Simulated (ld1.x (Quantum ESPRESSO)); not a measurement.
Pseudopotential generation, with input and output: Pr

System: praseodymium (Pr, Z = 59), core [Kr] 4d10 4f2, reference valence 5s2 5p6 5d1 6s0 6p0 (an ion of charge +2), valence charge 11.
Method: PAW potential, PBE, scalar-relativistic, made with ld1.x (Quantum ESPRESSO) 7.5.

Input file:
```
 &input
   title='Pr', zed=59., rel=1, dft='PBE', iswitch=3,
   config='[Xe] 4f2 5d1 6s0 6p0',
   nld=3, rlderiv=3.00, eminld=-6.0, emaxld=5.0, deld=0.02
 /
 &inputp
   pseudotype=3, lpaw=.true., tm=.true., lloc=-1, rcloc=1.60,
   nlcc=.true., new_core_ps=.true., rcore=2.00,
   which_augfun='BESSEL', rmatch_augfun=1.70,
   file_pseudopw='Pr.UPF', file_wfcaegen='ae.wfc', file_wfcncgen='nc.wfc', file_beta='beta', file_chi='chi', file_wfcusgen='us.wfc'
 /
6
5S  1  0   2.00   0.00  1.85  2.10  0.0
6S  2  0   0.00   0.00  1.85  2.10  0.0
5P  2  1   6.00   0.00  2.15  2.50  0.0
6P  3  1   0.00   0.00  2.15  2.50  0.0
5D  3  2   1.00   0.00  2.60  2.75  0.0
5D  3  2   0.00   0.25  2.60  2.75  0.0
 &test
   configts(1)='5s2 5p6 5d1 6s0 6p0'
 /
```

Input of the test run:
```
 &input
   title='Pr', zed=59., rel=1, dft='PBE', iswitch=2,
   config='[Xe] 4f2 5d1 6s0 6p0'
 /
 &test
   file_pseudo='Pr.UPF', nconf=8,
   configts(1)='5s2 5p6 5d1 6s0 6p0',
   configts(2)='5s2 5p6 5d1 6s2 6p0',
   configts(3)='5s2 5p6 5d1 6s1 6p0',
   configts(4)='5s2 5p6 5d0 6s0 6p0',
   configts(5)='5s2 5p6 5d1 6s0 6p2',
   configts(6)='5s2 5p6 5d2 6s1 6p0',
   configts(7)='5s2 5p6 5d0 6s2 6p1',
   configts(8)='5s2 5p6 5d1 6s0 6p1'
 /
```

Command:
```bash
ld1.x < Pr.in > Pr.out
```

Output:
```
     Program LD1 v.7.5
     --------------------------- All-electron run ----------------------------

     Pr
     scalar relativistic calculation

     atomic number is 59.00
     dft =PBE   lsd =0 sic =0 latt =0  beta=0.20 tr2=1.0E-14
     Exchange-correlation= PBE
                           (   1   4   3   4   0   0   0)
     mesh =1255 r(mesh) =  99.23220 a.u. xmin = -7.00 dx = 0.01250
     1 Ry =  13.60569312 eV, c = 137.03599908

     n l     nl                  e(Ry)          e(Ha)          e(eV)
     1 0     1S 1( 2.00)     -3074.9327     -1537.4663    -41836.5905
     2 0     2S 1( 2.00)      -495.8869      -247.9434     -6746.8849
     2 1     2P 1( 6.00)      -443.8281      -221.9140     -6038.5888
     3 0     3S 1( 2.00)      -108.1741       -54.0871     -1471.7837
     3 1     3P 1( 6.00)       -91.6889       -45.8445     -1247.4911
     4 0     4S 1( 2.00)       -22.6659       -11.3329      -308.3851
     4 1     4P 1( 6.00)       -17.2689        -8.6344      -234.9552
     3 2     3D 1(10.00)       -68.5512       -34.2756      -932.6866
     5 0     5S 1( 2.00)        -4.0521        -2.0261       -55.1319
     5 1     5P 1( 6.00)        -2.7097        -1.3549       -36.8678
     4 2     4D 1(10.00)        -9.5471        -4.7736      -129.8953
     4 3     4F 1( 2.00)        -1.4103        -0.7052       -19.1883
     5 2     5D 1( 1.00)        -1.0999        -0.5500       -14.9651
     6 0     6S 1( 0.00)        -1.0282        -0.5141       -13.9889
     6 1     6P 1( 0.00)        -0.7498        -0.3749       -10.2017

     final scf error:  5.9E-15 reached in  31 iterations

     Etot =  -18473.303677 Ry,   -9236.651839 Ha, -251342.100802 eV

     Ekin =   19621.442735 Ry,    9810.721368 Ha,  266963.328486 eV
     Encl =  -44740.239380 Ry,  -22370.119690 Ha, -608721.967251 eV
     Eh   =    7075.780015 Ry,    3537.890008 Ha,   96270.891495 eV
     Exc  =    -430.287048 Ry,    -215.143524 Ha,   -5854.353533 eV

     normalization and overlap integrals

     s(1S/1S) =  1.000000  <r> =   0.0241  <r2> =    0.0008  r(max) =   0.0153
     s(2S/2S) =  1.000000  <r> =   0.1031  <r2> =    0.0125  r(max) =   0.0872
     s(2P/2P) =  1.000000  <r> =   0.0906  <r2> =    0.0100  r(max) =   0.0705
     s(3S/3S) =  1.000000  <r> =   0.2724  <r2> =    0.0847  r(max) =   0.2491
     s(3P/3P) =  1.000000  <r> =   0.2705  <r2> =    0.0848  r(max) =   0.2429
     s(4S/4S) =  1.000000  <r> =   0.6214  <r2> =    0.4355  r(max) =   0.5755
     s(4P/4P) =  1.000000  <r> =   0.6576  <r2> =    0.4915  r(max) =   0.6050
     s(3D/3D) =  1.000000  <r> =   0.2475  <r2> =    0.0722  r(max) =   0.2014
     s(5S/5S) =  1.000000  <r> =   1.4792  <r2> =    2.4557  r(max) =   1.3297
     s(5P/5P) =  1.000000  <r> =   1.7072  <r2> =    3.2937  r(max) =   1.5068
     s(4D/4D) =  1.000000  <r> =   0.7228  <r2> =    0.6058  r(max) =   0.6360
     s(4F/4F) =  1.000000  <r> =   1.0342  <r2> =    1.3952  r(max) =   0.6770
     s(5D/5D) =  1.000000  <r> =   2.5021  <r2> =    7.2512  r(max) =   2.0339
     s(6S/6S) =  1.000000  <r> =   3.6392  <r2> =   14.7640  r(max) =   3.3117
     s(6P/6P) =  1.000000  <r> =   4.3769  <r2> =   21.3592  r(max) =   3.9947

     ------------------------ End of All-electron run ------------------------

     --------------------- Generating PAW atomic setup --------------------

      Generating local potential from pseudized AE potential:
      Matching radius rcloc =   1.6000

      Local pseudo, rcloc= 1.604 Estimated cut-off energy=     9.33 Ry

      Computing core charge for nlcc:

       r > 2.01 : true rho core
      Core charge pseudized with two Bessel functions
      Integrated core pseudo-charge :   1.76
      Wfc-us  5S rcutus= 2.112  Estimated cut-off energy=    12.02 Ry
      Wfc-us  6S rcutus= 2.112  Estimated cut-off energy=    23.42 Ry
      Wfc-us  5P rcutus= 2.515  Estimated cut-off energy=    13.40 Ry
      Wfc-us  6P rcutus= 2.515  Estimated cut-off energy=    24.55 Ry
      Wfc-us  5D rcutus= 2.780  Estimated cut-off energy=    14.93 Ry
      Wfc-us  5D rcutus= 2.780  Estimated cut-off energy=    24.24 Ry

     Required augmentation: BESSEL   radius:    1.700000
     Suggested rho cutoff for augmentation:  34.06 Ry

     Estimated PAW energy = -483.778451 Ryd

     The PAW screened D coefficients
    13.55528     5.85272     0.00000     0.00000     0.00000     0.00000
     5.85272     2.57969     0.00000     0.00000     0.00000     0.00000
     0.00000     0.00000     2.16795     1.96945     0.00000     0.00000
     0.00000     0.00000     1.96945     1.31964     0.00000     0.00000
     0.00000     0.00000     0.00000     0.00000     0.32625     0.47357
     0.00000     0.00000     0.00000     0.00000     0.47357     0.51582

     The PAW descreened D coefficients (US)
     2.00865     0.89463     0.00000     0.00000     0.00000     0.00000
     0.89463     0.35605     0.00000     0.00000     0.00000     0.00000
     0.00000     0.00000     1.33597    -0.62343     0.00000     0.00000
     0.00000     0.00000    -0.62343    -1.02924     0.00000     0.00000
     0.00000     0.00000     0.00000     0.00000     0.72668     0.17944
     0.00000     0.00000     0.00000     0.00000     0.17944    -0.38543

     ------------------- End of pseudopotential generation -------------------

     --------------------------- All-electron run ----------------------------

     Pr
     scalar relativistic calculation

     atomic number is 59.00
     dft = SLA  PW   PBX  PBC   lsd =0 sic =0 latt =0  beta=0.20 tr2=1.0E-14
     Exchange-correlation=  SLA  PW   PBX  PBC
                           (   1   4   3   4   0   0   0)
     mesh =1255 r(mesh) =  99.23220 a.u. xmin = -7.00 dx = 0.01250
     1 Ry =  13.60569312 eV, c = 137.03599908

     n l     nl                  e(Ry)          e(Ha)          e(eV)
     1 0     1S 1( 2.00)     -3074.9327     -1537.4663    -41836.5905
     2 0     2S 1( 2.00)      -495.8869      -247.9434     -6746.8849
     2 1     2P 1( 6.00)      -443.8281      -221.9140     -6038.5888
     3 0     3S 1( 2.00)      -108.1741       -54.0871     -1471.7837
     3 1     3P 1( 6.00)       -91.6889       -45.8445     -1247.4911
     4 0     4S 1( 2.00)       -22.6659       -11.3329      -308.3851
     4 1     4P 1( 6.00)       -17.2689        -8.6344      -234.9552
     3 2     3D 1(10.00)       -68.5512       -34.2756      -932.6866
     5 0     5S 1( 2.00)        -4.0521        -2.0261       -55.1319
     5 1     5P 1( 6.00)        -2.7097        -1.3549       -36.8678
     4 2     4D 1(10.00)        -9.5471        -4.7736      -129.8953
     4 3     4F 1( 2.00)        -1.4103        -0.7052       -19.1883
     5 2     5D 1( 1.00)        -1.0999        -0.5500       -14.9651
     6 0     6S 1( 0.00)        -1.0282        -0.5141       -13.9889
     6 1     6P 1( 0.00)        -0.7498        -0.3749       -10.2017

     final scf error:  5.9E-15 reached in  31 iterations

     Etot =  -18473.303677 Ry,   -9236.651839 Ha, -251342.100802 eV

     Ekin =   19621.442735 Ry,    9810.721368 Ha,  266963.328486 eV
     Encl =  -44740.239380 Ry,  -22370.119690 Ha, -608721.967251 eV
     Eh   =    7075.780015 Ry,    3537.890008 Ha,   96270.891495 eV
     Exc  =    -430.287048 Ry,    -215.143524 Ha,   -5854.353533 eV

     normalization and overlap integrals

     s(1S/1S) =  1.000000  <r> =   0.0241  <r2> =    0.0008  r(max) =   0.0153
     s(2S/2S) =  1.000000  <r> =   0.1031  <r2> =    0.0125  r(max) =   0.0872
     s(2P/2P) =  1.000000  <r> =   0.0906  <r2> =    0.0100  r(max) =   0.0705
     s(3S/3S) =  1.000000  <r> =   0.2724  <r2> =    0.0847  r(max) =   0.2491
     s(3P/3P) =  1.000000  <r> =   0.2705  <r2> =    0.0848  r(max) =   0.2429
     s(4S/4S) =  1.000000  <r> =   0.6214  <r2> =    0.4355  r(max) =   0.5755
     s(4P/4P) =  1.000000  <r> =   0.6576  <r2> =    0.4915  r(max) =   0.6050
     s(3D/3D) =  1.000000  <r> =   0.2475  <r2> =    0.0722  r(max) =   0.2014
     s(5S/5S) =  1.000000  <r> =   1.4792  <r2> =    2.4557  r(max) =   1.3297
     s(5P/5P) =  1.000000  <r> =   1.7072  <r2> =    3.2937  r(max) =   1.5068
     s(4D/4D) =  1.000000  <r> =   0.7228  <r2> =    0.6058  r(max) =   0.6360
     s(4F/4F) =  1.000000  <r> =   1.0342  <r2> =    1.3952  r(max) =   0.6770
     s(5D/5D) =  1.000000  <r> =   2.5021  <r2> =    7.2512  r(max) =   2.0339
     s(6S/6S) =  1.000000  <r> =   3.6392  <r2> =   14.7640  r(max) =   3.3117
     s(6P/6P) =  1.000000  <r> =   4.3769  <r2> =   21.3592  r(max) =   3.9947

     ------------------------ End of All-electron run ------------------------

     Computing logarithmic derivative in   3.01540
     Computing logarithmic derivative in   3.01540
     Computing the partial wave expansion
     R is outside the sphere for l=    0 j= 0.00
     R is outside the sphere for l=    0 j= 0.00
     R is outside the sphere for l=    1 j= 0.00
     R is outside the sphere for l=    1 j= 0.00
     R is outside the sphere for l=    2 j= 0.00
     R is outside the sphere for l=    2 j= 0.00

     ---------------------- Testing the pseudopotential ----------------------

     Pr
     scalar relativistic calculation

     atomic number is 59.00   valence charge is 11.00
     dft = SLA  PW   PBX  PBC   lsd =0 sic =0 latt =0  beta=0.20 tr2=1.0E-14
     mesh =1255 r(mesh) =  99.23220 xmin = -7.00 dx = 0.01250

     n l     nl             e AE (Ry)        e PS (Ry)    De AE-PS (Ry)
     1 0     5S   1( 2.00)       -4.05212       -4.05212       -0.00000
     2 1     5P   1( 6.00)       -2.70973       -2.70973       -0.00000
     3 2     5D   1( 1.00)       -1.09992       -1.09992        0.00000
     2 0     6S   1( 0.00)       -1.02816       -1.02816       -0.00000
     3 1     6P   1( 0.00)       -0.74981       -0.74981       -0.00000

     eps = 8.1E-16  iter =  3

     Etot =  -18473.303677 Ry,   -9236.651839 Ha, -251342.100802 eV
     Etotps =  -483.778449 Ry,    -241.889225 Ha,   -6582.141119 eV

     Ekin =     116.204421 Ry,      58.102210 Ha,    1581.041688 eV
     Encl =    -211.738435 Ry,    -105.869217 Ha,   -2880.848169 eV
     Ehrt =      42.042615 Ry,      21.021307 Ha,     572.018913 eV
     Ecxc =    -430.287050 Ry,    -215.143525 Ha,   -5854.353551 eV
     (Ecc =      -1.323748 Ry,      -0.661874 Ha,     -18.010507 eV)

     ---------------------- End of pseudopotential test ----------------------
```

Output of the test run (extracts):
```
     ---------------------- Testing the pseudopotential ----------------------

     Pr
     scalar relativistic calculation

     atomic number is 59.00   valence charge is 11.00
     dft =SLA  PW   PBX  PBC   lsd =0 sic =0 latt =0  beta=0.20 tr2=1.0E-14
     mesh =1255 r(mesh) =  99.23220 xmin = -7.00 dx = 0.01250

     n l     nl             e AE (Ry)        e PS (Ry)    De AE-PS (Ry)
     1 0     5S   1( 2.00)       -4.05212       -4.05212       -0.00000
     2 1     5P   1( 6.00)       -2.70973       -2.70973       -0.00000
     3 2     5D   1( 1.00)       -1.09992       -1.09992        0.00000
     2 0     6S   1( 0.00)       -1.02816       -1.02816       -0.00000
     3 1     6P   1( 0.00)       -0.74981       -0.74981       -0.00000

     eps = 8.1E-16  iter =  3

     Etot =  -18473.303677 Ry,   -9236.651839 Ha, -251342.100802 eV
     Etotps =  -483.778449 Ry,    -241.889225 Ha,   -6582.141119 eV

     Ekin =     116.204421 Ry,      58.102210 Ha,    1581.041688 eV
     Encl =    -211.738435 Ry,    -105.869217 Ha,   -2880.848169 eV
     Ehrt =      42.042615 Ry,      21.021307 Ha,     572.018913 eV
     Ecxc =    -430.287050 Ry,    -215.143525 Ha,   -5854.353551 eV
     (Ecc =      -1.323748 Ry,      -0.661874 Ha,     -18.010507 eV)

     ---------------------- End of pseudopotential test ----------------------

     ---------------------- Testing the pseudopotential ----------------------

     Pr
     scalar relativistic calculation

     atomic number is 59.00   valence charge is 11.00
     dft =SLA  PW   PBX  PBC   lsd =0 sic =0 latt =0  beta=0.20 tr2=1.0E-14
     mesh =1255 r(mesh) =  99.23220 xmin = -7.00 dx = 0.01250

     n l     nl             e AE (Ry)        e PS (Ry)    De AE-PS (Ry)
     1 0     5S   1( 2.00)       -3.09928       -3.09570       -0.00358
     2 1     5P   1( 6.00)       -1.76194       -1.75912       -0.00281
     3 2     5D   1( 1.00)       -0.22049       -0.21942       -0.00107
     2 0     6S   1( 2.00)       -0.27981       -0.27955       -0.00026
     3 1     6P   1( 0.00)       -0.09884       -0.09882       -0.00002

     eps = 6.3E-15  iter = 11

     Etot =  -18474.584738 Ry,   -9237.292369 Ha, -251359.530520 eV
     Etotps =  -485.059165 Ry,    -242.529583 Ha,   -6599.566152 eV
     dEtot_ae =      -1.281061 Ry
     dEtot_ps =      -1.280716 Ry,   Delta E=      -0.000344 Ry

     Ekin =     117.659963 Ry,      58.829981 Ha,    1600.845348 eV
     Encl =    -223.255162 Ry,    -111.627581 Ha,   -3037.541220 eV
     Ehrt =      51.426965 Ry,      25.713482 Ha,     699.699501 eV
     Ecxc =    -430.890931 Ry,    -215.445466 Ha,   -5862.569781 eV
     (Ecc =      -1.323748 Ry,      -0.661874 Ha,     -18.010507 eV)

     ---------------------- End of pseudopotential test ----------------------

     ---------------------- Testing the pseudopotential ----------------------

     Pr
     scalar relativistic calculation

     atomic number is 59.00   valence charge is 11.00
     dft =SLA  PW   PBX  PBC   lsd =0 sic =0 latt =0  beta=0.20 tr2=1.0E-14
     mesh =1255 r(mesh) =  99.23220 xmin = -7.00 dx = 0.01250

     n l     nl             e AE (Ry)        e PS (Ry)    De AE-PS (Ry)
     1 0     5S   1( 2.00)       -3.53923       -3.53659       -0.00264
     2 1     5P   1( 6.00)       -2.20092       -2.19882       -0.00210
     3 2     5D   1( 1.00)       -0.63059       -0.62960       -0.00098
     2 0     6S   1( 1.00)       -0.63409       -0.63369       -0.00039
     3 1     6P   1( 0.00)       -0.40494       -0.40473       -0.00021

     eps = 2.0E-15  iter = 18

     Etot =  -18474.131358 Ry,   -9237.065679 Ha, -251353.361970 eV
     Etotps =  -484.606045 Ry,    -242.303022 Ha,   -6593.401128 eV
     dEtot_ae =      -0.827681 Ry
     dEtot_ps =      -0.827595 Ry,   Delta E=      -0.000085 Ry

     Ekin =     117.187928 Ry,      58.593964 Ha,    1594.422989 eV
     Encl =    -218.075070 Ry,    -109.037535 Ha,   -2967.062486 eV
     Ehrt =      46.883600 Ry,      23.441800 Ha,     637.883879 eV
     Ecxc =    -430.602503 Ry,    -215.301251 Ha,   -5858.645510 eV
     (Ecc =      -1.323748 Ry,      -0.661874 Ha,     -18.010507 eV)

     ---------------------- End of pseudopotential test ----------------------
```

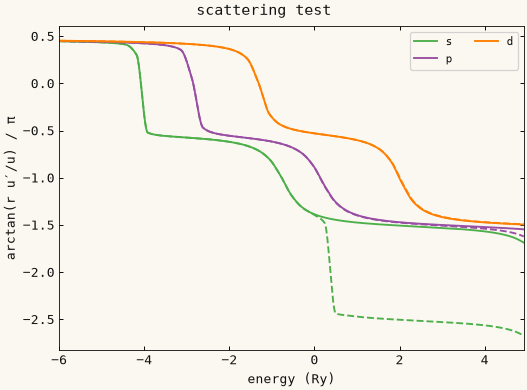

Figure 1. Unwrapped phase arctan(r u′/u) in units of π against energy, all-electron (solid) and pseudo (dashed); the pseudo phase is matched to the all-electron one at the reference energy. Here u = r R(r). A near-vertical step is a level narrower than the spacing of the points behind the curves.

- Range over which the phases agree within 0.05 rad: s: up to about 0.2 Ry; p: up to about 3.9 Ry; d: over the whole range drawn.
- First channel to depart above its reference energy: the s channel: its phase error passes 0.05 rad 1.2 Ry above its reference energy, against 4.6 Ry for p. The potential isn't sound: its overlap operator has a negative eigenvalue, -0.027. The p channel couldn't be tested for ghost states or cutoffs, since the overlap operator isn't positive definite there.

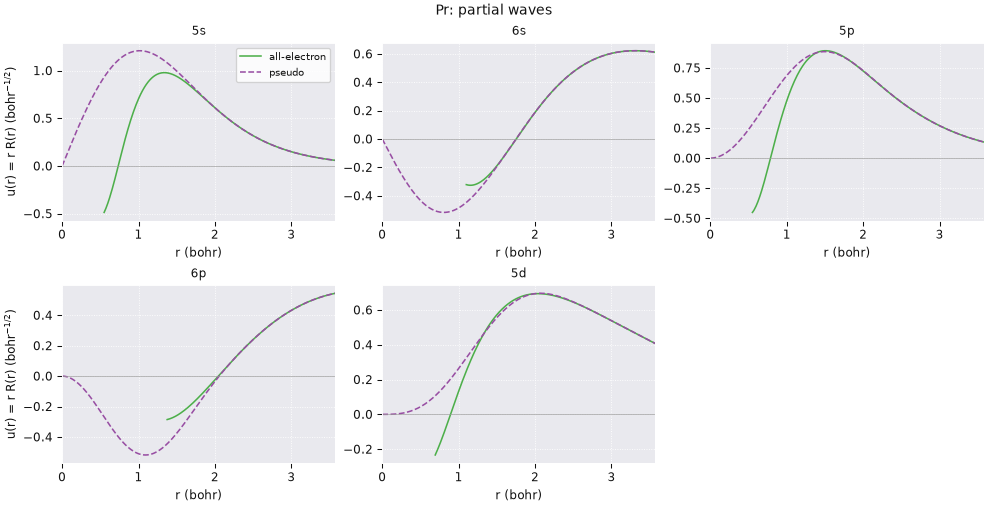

Figure 2. All-electron valence functions (solid) with their pseudo partners (dashed). The innermost oscillations of some all-electron curves aren't drawn. Reference configuration 5s2 5p6 5d1 6s0 6p0.

- Matching radii: 5s at 2.10 bohr; 6s at 2.10 bohr; 5p at 2.50 bohr; 6p at 2.50 bohr; 5d at 2.75 bohr. The curves merge smoothly, so the plot gives these only roughly.
- Nodes of the pseudo-waves: 5s has no node; 6s has a node at about 1.8 bohr; 5p has no node; 6p has a node at about 2.1 bohr; 5d has no node. A node in 6s and 6p is allowed, since a lower shell of the same l is also in the valence.

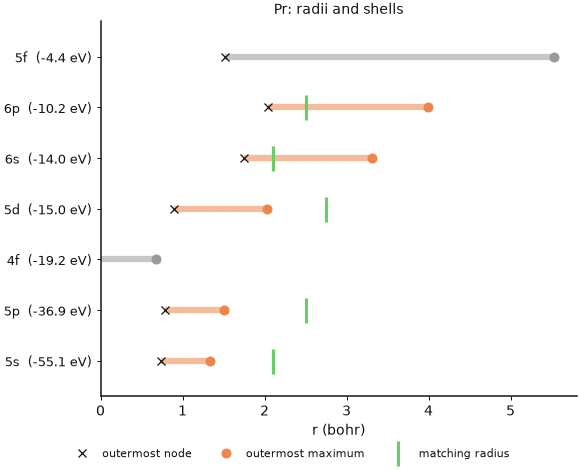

Figure 3. Outer shells of the all-electron reference atom: each bar runs from the outermost node (or the nucleus) to the outermost maximum of u(r); the tick is the radius chosen for the pseudo-wave. Shells without a tick have no pseudo-wave of their own. Levels, nodes and maxima are from ld1.x, scalar-relativistic.

- Radii against the shells: 5s: 2.10 bohr, outside the maximum; 5p: 2.50 bohr, outside the maximum; 5d: 2.75 bohr, outside the maximum; 6s: 2.10 bohr, between node and maximum; 6p: 2.50 bohr, between node and maximum.

Summary:

- outcome: generated, but the overlap operator is not positive, so unusable
- configuration tests: test run stopped at test 3 of 7 (negative rho)
- lowest eigenvalue of the overlap operator S in a Bessel basis (separate test): -0.027 (p channel); it is negative, so in a basis up to 400 Ry S is not positive definite
- largest excitation error among the tests solved: -4.7 meV (all-electron minus pseudo) for 5s2 5p6 5d1 6s2 6p0
- clearest signs, in the scattering phases, of states that the all-electron atom lacks: s near 0.2 Ry
- range over which the phases arctan(r u′/u) at the test radius agree within 0.05 rad (a looser test near the poles than one of phase shifts): s: up to about 0.2 Ry; p: up to about 3.9 Ry; d: over the whole range computed
- hardware: 1 CPU thread, shared host
- wall time: 1.9 s

Notes:

The Bessel test looks below the valence levels only. The scattering phases show an s state near 0.2 Ry, 1.3 Ry above the channel's reference energy, that the all-electron atom lacks, which is too close to the valence region for the potential to be used. The p channel couldn't be tested for ghost states or cutoffs, since the overlap operator isn't positive definite there. The open f shell is frozen into the core, so the potential fits one valence alone and carries no f magnetism.
